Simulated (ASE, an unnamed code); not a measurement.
# A ladder of settings on Cu(111)/C(111) interface (72 atoms)

One fixed geometry of Cu(111)/C(111) interface (72 atoms) is solved on a ladder of settings. A setting counts as converged where the r.m.s. difference of forces stays under 1 % of the r.m.s. force.

Calculated with the unnamed code; Kohn-Sham DFT, PBE, PAW (set soft_2), plane waves.

## (1) The starting structure

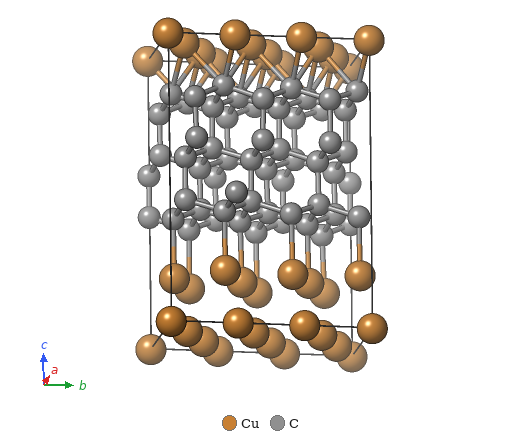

Start, viewed from the side, with the c axis up; copper orange, carbon grey. Bonds to atoms that aren't drawn are left out. Some periodic images of atoms are drawn too.

The cell holds 72 atoms: 18 Cu and 54 C. Its edges and angles: a = 6.718 Å, b = 7.618 Å, c = 10.557 Å, α = 90.0°, β = 90.0°, γ = 100.9°. It derives from Cu and C. Fcc Cu(111), 2 repeat layers, 9 surface cells, strained -0.66 and -0.66 %; diamond-structure C(111), 3 layers, 9 cells, +0.67 and +0.67 %; outer planes 2.18 Å apart and 1.67 Å at the second interface of the periodic stack; not relaxed, displaced by a Gaussian of 0.02 Å. Regions: Cu, 18 atoms (18 Cu); C, 54 atoms (54 C).

What the set-up can't give: The host structure and its lattice constant were typed by rule, without a check against the phase diagram.

## (2) Plane-wave single point

This run is the reference for what follows, at a cutoff of 420 eV.

input.yaml reads:

```yaml
crystal:
  lattice:
    - [6.7181, 0.0, 0.0]
    - [-1.43961, 7.48043, 0.0]
    - [0.0, 0.0, 10.55683]
  atoms:
    - { symbol: Cu, position: [0.67432, 0.77999, 0.99993] }
    - { symbol: Cu, position: [0.44531, 0.40971, 0.19695] }
    - { symbol: Cu, position: [0.65819, 0.44474, 0.00103] }
    - { symbol: Cu, position: [0.44365, 0.07353, 0.20149] }
    - { symbol: Cu, position: [0.67106, 0.11181, 0.9971] }
    - { symbol: Cu, position: [0.44464, 0.74207, 0.2019] }
    - { symbol: Cu, position: [0.33574, 0.8885, 0.9977] }
    - { symbol: Cu, position: [0.11561, 0.51766, 0.19564] }
    - { symbol: Cu, position: [0.33324, 0.55858, 0.00138] }
    - { symbol: Cu, position: [0.10512, 0.18329, 0.20229] }
    - { symbol: Cu, position: [0.33885, 0.22555, 0.9973] }
    - { symbol: Cu, position: [0.10736, 0.85396, 0.20296] }
    - { symbol: Cu, position: [0.00283, 0.66232, 0.99852] }
    - { symbol: Cu, position: [0.77897, 0.2934, 0.20306] }
    - { symbol: Cu, position: [0.99784, 0.33193, 0.99921] }
    - { symbol: Cu, position: [0.78033, 0.96329, 0.20081] }
    - { symbol: Cu, position: [0.00074, 0.99843, 0.99673] }
    - { symbol: Cu, position: [0.77907, 0.62885, 0.19745] }
    - { symbol: C, position: [0.66765, 0.4355, 0.45702] }
    - { symbol: C, position: [0.79189, 0.62259, 0.40625] }
    - { symbol: C, position: [0.56776, 0.59028, 0.65072] }
    - { symbol: C, position: [0.67327, 0.43947, 0.60128] }
    - { symbol: C, position: [0.78977, 0.63044, 0.84263] }
    - { symbol: C, position: [0.5648, 0.59098, 0.79322] }
    - { symbol: C, position: [0.67468, 0.77303, 0.45308] }
    - { symbol: C, position: [0.78768, 0.95994, 0.40396] }
    - { symbol: C, position: [0.56609, 0.92246, 0.65028] }
    - { symbol: C, position: [0.67195, 0.76935, 0.60219] }
    - { symbol: C, position: [0.78928, 0.9566, 0.84064] }
    - { symbol: C, position: [0.56276, 0.92131, 0.79519] }
    - { symbol: C, position: [0.34152, 0.55435, 0.45142] }
    - { symbol: C, position: [0.45473, 0.7365, 0.40422] }
    - { symbol: C, position: [0.23231, 0.7009, 0.65058] }
    - { symbol: C, position: [0.34514, 0.54615, 0.60217] }
    - { symbol: C, position: [0.45008, 0.74226, 0.84272] }
    - { symbol: C, position: [0.23089, 0.70121, 0.79388] }
    - { symbol: C, position: [0.00585, 0.32982, 0.45316] }
    - { symbol: C, position: [0.12056, 0.51582, 0.40414] }
    - { symbol: C, position: [0.89381, 0.47561, 0.64902] }
    - { symbol: C, position: [0.00688, 0.32634, 0.60077] }
    - { symbol: C, position: [0.11888, 0.51586, 0.84132] }
    - { symbol: C, position: [0.89641, 0.47853, 0.7917] }
    - { symbol: C, position: [0.6758, 0.1099, 0.4537] }
    - { symbol: C, position: [0.79025, 0.29076, 0.40765] }
    - { symbol: C, position: [0.55965, 0.2555, 0.6473] }
    - { symbol: C, position: [0.67494, 0.11081, 0.60161] }
    - { symbol: C, position: [0.78623, 0.2937, 0.84522] }
    - { symbol: C, position: [0.56525, 0.26125, 0.79067] }
    - { symbol: C, position: [0.34879, 0.88554, 0.45317] }
    - { symbol: C, position: [0.45448, 0.06958, 0.40643] }
    - { symbol: C, position: [0.23609, 0.03203, 0.64816] }
    - { symbol: C, position: [0.33877, 0.88531, 0.5987] }
    - { symbol: C, position: [0.4534, 0.06631, 0.84042] }
    - { symbol: C, position: [0.23326, 0.02932, 0.79136] }
    - { symbol: C, position: [0.00707, 0.66227, 0.45445] }
    - { symbol: C, position: [0.11724, 0.84399, 0.40298] }
    - { symbol: C, position: [0.8989, 0.80999, 0.64778] }
    - { symbol: C, position: [0.01085, 0.66398, 0.59827] }
    - { symbol: C, position: [0.12249, 0.85129, 0.83794] }
    - { symbol: C, position: [0.8984, 0.8106, 0.7969] }
    - { symbol: C, position: [0.34494, 0.21706, 0.45483] }
    - { symbol: C, position: [0.45754, 0.40209, 0.40581] }
    - { symbol: C, position: [0.22756, 0.36951, 0.64492] }
    - { symbol: C, position: [0.34052, 0.21657, 0.59819] }
    - { symbol: C, position: [0.45414, 0.40179, 0.83776] }
    - { symbol: C, position: [0.23259, 0.36579, 0.78828] }
    - { symbol: C, position: [0.01046, 0.99648, 0.45424] }
    - { symbol: C, position: [0.11992, 0.1819, 0.40525] }
    - { symbol: C, position: [0.90249, 0.14511, 0.64854] }
    - { symbol: C, position: [0.01444, 0.99664, 0.5973] }
    - { symbol: C, position: [0.12203, 0.18113, 0.84461] }
    - { symbol: C, position: [0.8976, 0.13881, 0.79064] }
kpoints:
  mp_grid: { grid: [2, 2, 1] }
hamiltonian:
  xc: pbe
scf:
  occupations: { method: gaussian, width: 0.025 }
output:
  forces: true
  stress: true
  populations: intrinsic
  dos:
    method: { smearing: { sigma: 0.1 } }
    de: 0.1
    projected:
      site_lists:
        C: [18, 19, 20, 21, 22, 23, 24, 25, 26, 27, 28, 29, 30, 31, 32, 33, 34, 35, 36, 37, 38, 39, 40, 41, 42, 43, 44, 45, 46, 47, 48, 49, 50, 51, 52, 53, 54, 55, 56, 57, 58, 59, 60, 61, 62, 63, 64, 65, 66, 67, 68, 69, 70, 71]
        Cu: [0, 1, 2, 3, 4, 5, 6, 7, 8, 9, 10, 11, 12, 13, 14, 15, 16, 17]
  eigenvalues: true
  write_density: true
  write_potential: true
  volumetric_format: npy
```

Launch:

```sh
dft run input.yaml --threads 8 --pin off --max-ram 15872MiB --backend cpu --events-out ev --progress --plain --runs-dir out
```

Numbers of over 12 decimals in the logs are rounded to 6 here.

Log:

```text
Engine: dft, x86_64-unknown-linux-gnu
Pseudopotentials: kind: paw
Pseudopotential: Cu, paw, valence charge 19, recommended cutoff 420 eV (normal), Cu.paw
Pseudopotential: C, paw, valence charge 4, recommended cutoff 420 eV (normal), C.paw
[... 5 lines on functional and potentials left out ...]
Crystal: 72 atoms, lattice volume = 530.526 Å³
Basis set: ecut = 420 eV, 10357 PW (Γ), exchange–correlation on 90×108×144 points (8 copies of the dense FFT grid, shifted against one another)
Bands: 351, of which v1, the nominal top of the filled ones, is band 279 counted from 1 (278 counted from 0)
Symmetry: 1 space group operations
Space group: P1 (ITA 1), of the structure as read, at distance tolerance 8.1e-5 Å
k-points: 4
[... 5 lines on functional and potentials left out ...]
Initial density: superposition of atomic densities (neutral atoms: chi_scale 0, normalization atom), corrected by the library's trained network
Initial wavefunctions: pseudopotential atomic-orbital guess
Functional: x = pbe(κ = 0.804, μ = 0.219515), c = pbe(β = 0.066725)
SCF iter   1: F=—  HF=-132769.635719 eV  |F-HF|=—  |Δ(HF+E_count)|=         —  Δρ=1.61e-2  dr2=5.67e0  ethr=1.77e-3  ⟨swp⟩=6.0  Hψ=5371  notcnv=0  defer=99
preconditioner: auto → Kerker (q_TF=auto, 2.751 Å⁻¹)  [metal: Δε(μ)=0.019 eV  Ē_g=12.313 eV  σ=0.025 eV  W_gap=0.41  n_scr=178 (ndim 8)  ℏωp=32.8 eV  f_vac=0.000  D(μ)=19.49/eV (n_scr^D=150)]
SCF iter   2: F=—  HF=-132769.375774 eV  |F-HF|=—  |Δ(HF+E_count)|=   2.60e-1  Δρ=7.52e-3  dr2=2.97e0  ethr=1.02e-3  ⟨swp⟩=2.0  Hψ=1642  notcnv=0  defer=194
SCF iter   3: F=—  HF=-132769.166380 eV  |F-HF|=—  |Δ(HF+E_count)|=   2.09e-1  Δρ=7.18e-3  dr2=1.20e0  ethr=5.32e-4  ⟨swp⟩=2.0  Hψ=1387  notcnv=0  defer=240
SCF iter   4: F=—  HF=-132769.067999 eV  |F-HF|=—  |Δ(HF+E_count)|=   9.84e-2  Δρ=2.57e-3  dr2=1.77e-1  ethr=2.14e-4  ⟨swp⟩=2.0  Hψ=1561  notcnv=0  defer=258
SCF iter   5: F=—  HF=-132769.043828 eV  |F-HF|=—  |Δ(HF+E_count)|=   2.42e-2  Δρ=9.80e-4  dr2=2.34e-2  ethr=3.17e-5  ⟨swp⟩=2.2  Hψ=1684  notcnv=0  defer=253
SCF iter   6: F=—  HF=-132769.041711 eV  |F-HF|=—  |Δ(HF+E_count)|=   2.12e-3  Δρ=1.13e-3  dr2=8.29e-3  ethr=4.20e-6  ⟨swp⟩=2.0  Hψ=1800  notcnv=0  defer=253
SCF iter   7: F=—  HF=-132769.040421 eV  |F-HF|=—  |Δ(HF+E_count)|=   1.29e-3  Δρ=4.03e-4  dr2=1.93e-3  ethr=1.49e-6  ⟨swp⟩=2.0  Hψ=2080  notcnv=0  defer=253
SCF iter   8: F=—  HF=-132769.040026 eV  |F-HF|=—  |Δ(HF+E_count)|=   3.95e-4  Δρ=1.25e-4  dr2=2.21e-4  ethr=3.46e-7  ⟨swp⟩=2.0  Hψ=1854  notcnv=0  defer=253
SCF iter   9: F=—  HF=-132769.039971 eV  |F-HF|=—  |Δ(HF+E_count)|=   5.58e-5  Δρ=6.64e-5  dr2=6.52e-5  ethr=3.95e-8  ⟨swp⟩=2.0  Hψ=1854  notcnv=0  defer=253
SCF iter  10: F=—  HF=-132769.040187 eV  |F-HF|=—  |Δ(HF+E_count)|=   2.17e-4  Δρ=8.05e-5  dr2=4.01e-5  ethr=1.17e-8  ⟨swp⟩=2.0  Hψ=1770  notcnv=0  defer=253
SCF iter  11: F=—  HF=-132769.040183 eV  |F-HF|=—  |Δ(HF+E_count)|=   4.05e-6  Δρ=2.36e-5  dr2=9.78e-6  ethr=7.20e-9  ⟨swp⟩=2.0  Hψ=2068  notcnv=0  defer=253
SCF iter  12: F=—  HF=-132769.040183 eV  |F-HF|=—  |Δ(HF+E_count)|=   3.71e-7  Δρ=1.69e-5  dr2=4.52e-6  ethr=1.75e-9  ⟨swp⟩=2.0  Hψ=1453  notcnv=0  defer=253
SCF iter  13: F=—  HF=-132769.040182 eV  |F-HF|=—  |Δ(HF+E_count)|=   3.71e-7  Δρ=1.21e-5  dr2=1.64e-6  ethr=8.10e-10  ⟨swp⟩=2.0  Hψ=1587  notcnv=0  defer=253
SCF iter  14: F=—  HF=-132769.040182 eV  |F-HF|=—  |Δ(HF+E_count)|=   9.44e-8  Δρ=5.54e-6  dr2=3.67e-7  ethr=2.94e-10  ⟨swp⟩=2.0  Hψ=1623  notcnv=0  defer=253
SCF iter  15: F=-132769.040182 eV  HF=-132769.040182 eV  |F-HF|=4.43e-8  |Δ(HF+E_count)|=   5.71e-8  Δρ=2.59e-6  dr2=3.74e-8  ethr=1.79e-11  ⟨swp⟩=16.0  Hψ=11730  notcnv=0
SCF 1 converged in 15 iterations: F = -132769.040182 eV  dr2 = 3.74e-8
  greatest PAW one-centre occupation: 1.000 electrons in one spin orbital (limit 2), on the Cu atom at site 0 (counted from 0), in its partial waves of l = 0
SCF converged after 15 iterations
Free energy (F): -132769.040182 eV
Harris-Foulkes:  -132769.040182 eV  (|F-HF|=4.43e-8)
Internal energy: -132769.033174 eV  (E = F + TS)
E sigma→0 (E₀):  -132769.036678 eV
Entropy (-TS):   -0.007008 eV (-0.097 meV/atom)
Fermi energy:    14.571326 eV
--- Per-component energies (eV) ---
  E_band       = -6102.698796
  E_kinetic    = 10319.122625
  E_local      = -127425.554139  (includes V_loc(G=0)·N_el)
  E_nonlocal   = 8479.221884
  E_hartree    = 58176.981802
  E_xc         = -4224.428664
  E_vxc        = -5322.345927  (∫ρ·V_xc dr)
  E_paw        = -35296.037958  (= ΣΔE_a)
  E_vpaw       = -8507.076501  (= ΣTr[D̂ρ^β])
  E_aug_tail   = 0.005919  (compensation charges beyond the density's cutoff)
  E_ewald      = -42798.344642
  E_smearing   = -0.007008  (= −TS)
  E_closure    = 0.000000  (closes the sum)
  Σ components = -132769.040182   (vs F -132769.040182, Δ=0.00e0)
--- Forces (eV/Å), atoms counted from 1 ---
  atom   1  Cu    -0.22739990    -0.13483700     1.40984399
  atom   2  Cu     0.05589913    -0.22468228     1.03783932
  atom   3  Cu     0.39282433     0.05180945     1.12389760
  atom   4  Cu    -0.00968705     0.09186222     0.57927624
  atom   5  Cu    -0.18208910     0.03292901     1.48258962
  atom   6  Cu     0.03794283     0.06725843     0.57362158
  atom   7  Cu    -0.06971237     0.11365683     1.56402066
  atom   8  Cu    -0.20634721     0.04158752     1.07615841
  atom   9  Cu     0.04770055    -0.05802409     0.99476705
  atom  10  Cu     0.36108451     0.16989217     0.60140919
  atom  11  Cu    -0.29677141    -0.18961704     1.34472560
  atom  12  Cu     0.20257891    -0.18194901     0.47244584
  atom  13  Cu    -0.11822908     0.07492347     1.39443874
  atom  14  Cu    -0.17126391     0.21260019     0.59570070
[...]
atom  71  C      0.01367727    -0.29646170    -2.50123746
  atom  72  C      0.18479271     1.42009254     2.36587977
  max |Σ_I F_I| component: 7.25e-4 eV/Å
--- Stress (GPa, compression-positive) ---
       -1.353674       0.083341       0.319540
        0.083339      -0.544991      -0.727486
        0.319541      -0.727484       6.481321
  P = ⅓ Tr σ = 1.5276 GPa (15.276 kbar)
--- Band table (eV) ---
  k-point 0: bands = ["-98.5386", "-98.5241", "-98.4960", "-98.4921", [... 335 levels ...], "23.1746", "23.1894", "23.3595", "23.4223", "23.4243", "23.4944", "23.5701", "23.6536", "23.6961", "23.7215", "23.8183", "23.9299"]
[...]
--- intrinsic populations: 72 sites ---
  site symbol       q [e]
     0     Cu     18.6020
     1     Cu     18.7922
     2     Cu     18.6069
[...]
71      C      3.9938
  spilling = -0.000000 (of n_electrons = 558.000000)
```

The job ended after 14 s (8 threads of Intel Xeon Platinum 8488C (Sapphire Rapids), shared host; peak memory 3.5 GiB).

In the SCF lines HF is the Harris–Foulkes energy and dr2 the Hartree energy of the density residual, in eV; the loop may stop once dr2 is under the threshold and the program's other checks hold. Hψ counts applications of the Hamiltonian.

Read from the output:

```
free energy                             : -132769.0402 eV
free energy per atom                    : -1844.0144 eV/atom
SCF cycles                              : 15
pressure                                : 1.528 GPa
r.m.s. force component                  : 1.102 eV/Å
longest force                           : 4.38 eV/Å
Fermi energy                            : 14.57 eV
levels partly filled by over 2 per cent : 2
```

The r.m.s. force component of 1.1 eV/Å and the pressure of 1.5 GPa set the scale for the differences below.

## (3) Accuracy high

The program's preset is set to high. The cutoff stays at 420 eV, so this doesn't test the plane-wave basis.

Changes to input.yaml since step 2:

```diff
@@ -16,3 +16,3 @@
   stress: true
-  populations: intrinsic
+  populations: true
   dos:
@@ -25,4 +25,2 @@
   eigenvalues: true
-  write_density: true
-  write_potential: true
-  volumetric_format: npy
+accuracy: high
```

Log:

```text
[...]
Crystal: 72 atoms, lattice volume = 530.526 Å³
Basis set: ecut = 420 eV, 10357 PW (Γ), exchange–correlation on 108×120×162 points (8 copies of the dense FFT grid, shifted against one another)
Bands: 351, of which v1, the nominal top of the filled ones, is band 279 counted from 1 (278 counted from 0)
Symmetry: 1 space group operations
[...]
k-points: 4
[...]
SCF iter   1: F=—  HF=-132769.635478 eV  |F-HF|=—  |Δ(HF+E_count)|=         —  Δρ=1.61e-2  dr2=5.67e0  ethr=1.77e-3  ⟨swp⟩=6.0  Hψ=5371  notcnv=0  defer=99
[...]
SCF iter  17: F=—  HF=-132769.040182 eV  |F-HF|=—  |Δ(HF+E_count)|=  6.98e-10  Δρ=8.58e-7  dr2=3.82e-9  ethr=1.75e-12  ⟨swp⟩=2.0  Hψ=1937  notcnv=0
SCF iter  18: F=-132769.040182 eV  HF=-132769.040182 eV  |F-HF|=2.91e-10  |Δ(HF+E_count)|=  3.78e-10  Δρ=1.70e-7  dr2=4.42e-10  ethr=1.00e-12  ⟨swp⟩=3.0  Hψ=4437  notcnv=0
SCF 1 converged in 18 iterations: F = -132769.040182 eV  dr2 = 4.42e-10
[...]
SCF converged after 18 iterations
Free energy (F): -132769.040182 eV
[...]
Internal energy: -132769.033174 eV  (E = F + TS)
E sigma→0 (E₀):  -132769.036678 eV
Entropy (-TS):   -0.007008 eV (-0.097 meV/atom)
Fermi energy:    14.571340 eV
[...]
Σ components = -132769.040182   (vs F -132769.040182, Δ=0.00e0)
--- Forces (eV/Å), atoms counted from 1 ---
  atom   1  Cu    -0.22739797    -0.13483243     1.40989137
  atom   2  Cu     0.05590209    -0.22469178     1.03786015
  atom   3  Cu     0.39282179     0.05180617     1.12394404
  atom   4  Cu    -0.00968809     0.09186428     0.57929491
[...]
atom  72  C      0.18478991     1.42008955     2.36589117
  max |Σ_I F_I| component: 2.58e-5 eV/Å
--- Stress (GPa, compression-positive) ---
       -1.353731       0.083337       0.319529
        0.083335      -0.545039      -0.727480
        0.319530      -0.727478       6.481209
  P = ⅓ Tr σ = 1.5275 GPa (15.275 kbar)
--- Band table (eV) ---
[...]
--- Löwdin populations: 72 sites ---
  site symbol       q [e]
     0     Cu     18.5335
     1     Cu     18.7140
     2     Cu     18.5382
[...]
71      C      3.9791
  spilling = 0.005474 (of n_electrons = 558.000000)
```

The job ended after 14 s (8 threads; peak memory 3.6 GiB).

Forces differ from the reference by 0.013 meV/Å r.m.s., 0.0012 % of their size, well within a tolerance of 1 %.

## (4) Functional LDA

LDA has no gradient correction and tends to overbind.

This step: Kohn-Sham DFT, LDA, PAW (set soft_2), plane waves (unnamed code).

Changes to input.yaml since step 3:

```diff
@@ -10,3 +10,3 @@
 hamiltonian:
-  xc: pbe
+  xc: lda
 scf:
@@ -16,5 +16,5 @@
   stress: true
-  populations: true
+  populations: intrinsic
   dos:
-    method: { smearing: { sigma: 0.1 } }
+    method: { smearing: { sigma: 0.08 } }
     de: 0.1
@@ -25,2 +25 @@
   eigenvalues: true
-accuracy: high
```

Log:

```text
[...]
Crystal: 72 atoms, lattice volume = 530.526 Å³
Basis set: ecut = 420 eV, 10357 PW (Γ)
Bands: 351, of which v1, the nominal top of the filled ones, is band 279 counted from 1 (278 counted from 0)
Symmetry: 1 space group operations
[...]
k-points: 4
[...]
SCF iter   1: F=—  HF=-131095.911425 eV  |F-HF|=—  |Δ(HF+E_count)|=         —  Δρ=2.67e-2  dr2=5.47e0  ethr=1.77e-3  ⟨swp⟩=6.0  Hψ=5415  notcnv=0  defer=107
[...]
SCF iter  14: F=—  HF=-131095.274022 eV  |F-HF|=—  |Δ(HF+E_count)|=   7.31e-8  Δρ=5.57e-6  dr2=3.22e-7  ethr=1.60e-10  ⟨swp⟩=2.0  Hψ=1649  notcnv=0  defer=253
SCF iter  15: F=-131095.274022 eV  HF=-131095.274022 eV  |F-HF|=3.11e-8  |Δ(HF+E_count)|=   4.41e-8  Δρ=2.36e-6  dr2=2.59e-8  ethr=1.79e-11  ⟨swp⟩=12.5  Hψ=7535  notcnv=0
SCF 1 converged in 15 iterations: F = -131095.274022 eV  dr2 = 2.59e-8
[...]
SCF converged after 15 iterations
Free energy (F): -131095.274022 eV
[...]
Internal energy: -131095.267017 eV  (E = F + TS)
E sigma→0 (E₀):  -131095.270519 eV
Entropy (-TS):   -0.007005 eV (-0.097 meV/atom)
Fermi energy:    14.243820 eV
[...]
Σ components = -131095.274022   (vs F -131095.274022, Δ=0.00e0)
--- Forces (eV/Å), atoms counted from 1 ---
  atom   1  Cu    -0.18582330    -0.11627892     1.30838330
  atom   2  Cu     0.06692604    -0.19208210     0.90176750
  atom   3  Cu     0.30843297     0.04325997     1.05659818
  atom   4  Cu     0.00425210     0.07260573     0.52794341
[...]
atom  72  C      0.18813834     1.38988279     2.38315527
  max |Σ_I F_I| component: 3.51e-4 eV/Å
--- Stress (GPa, compression-positive) ---
      -15.725679       0.034504       0.207121
        0.034504     -14.888865      -0.668444
        0.207121      -0.668444      -7.825065
  P = ⅓ Tr σ = -12.8132 GPa (-128.132 kbar)
--- Band table (eV) ---
[...]
--- intrinsic populations: 72 sites ---
  site symbol       q [e]
     0     Cu     18.6104
     1     Cu     18.8004
     2     Cu     18.6154
[...]
71      C      3.9943
  spilling = -0.000000 (of n_electrons = 558.000000)
```

It took 11 s on 8 threads; peak memory 3.5 GiB.

Forces differ from the reference by 43 meV/Å r.m.s., 3.9 % of their size; the pressure by -14 GPa.

(Continued in part 2 of 3.)

[Logs are printed without paths, hosts, clocks, repeated set-up lines and the standing remarks that a program may print on its own settings, such as how far it seeks lower states.]

[Hosts, paths, dates, database ids (printed as entryN), source tags and the programs' standing remarks are cut or masked in the printed files.]
